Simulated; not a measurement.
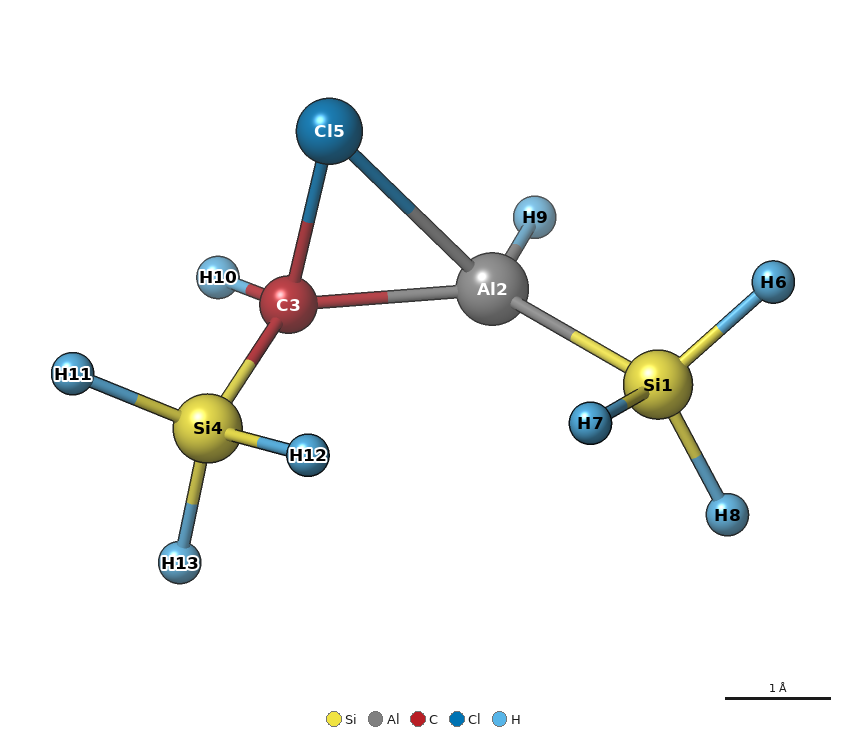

Orthographic view. Atoms fade into the background with distance from the viewer. The geometry was computed by an optimisation with PBE-D4/def2-SVP. No frequency run is at hand to confirm it as a minimum.

Write a Z-matrix (Å, degrees) in the order of the atom numbers, with these reference atoms: 2 to 1; 3 to 2, 1; 4 to 3, 2, 1; 5 to 3, 4, 2; 6 to 1, 2, 3; 7 to 1, 6, 2; 8 to 1, 7, 6; 9 to 2, 3, 4; 10 to 3, 4, 5; 11 to 4, 3, 10; 12 to 4, 11, 3; 13 to 4, 12, 11.

```
Si 
Al   1   2.452
C    2   1.993   1   118.9
Si   3   1.889   2   124.9   1   -17.7
Cl   3   1.901   4   110.1   2   -90.8
H    1   1.510   2   111.4   3  -132.6
H    1   1.508   6   107.4   2  -124.2
H    1   1.512   7   107.1   6   114.3
H    2   1.599   3   116.3   4   160.6
H    3   1.109   4   113.5   5  -117.0
H    4   1.507   3   112.4  10   -56.1
H    4   1.502  11   109.2   3   122.2
H    4   1.508  12   109.7  11  -119.6
```

The run behind this (13 atoms in its input) needed 25 s of wall time on 4 threads of Arm Neoverse V2. The command was `dft run in.yaml --threads 4 --pin off --events-out ev --progress --plain --max-ram 10444MiB`. The host was shared, so the time is rough. The program was a development build.
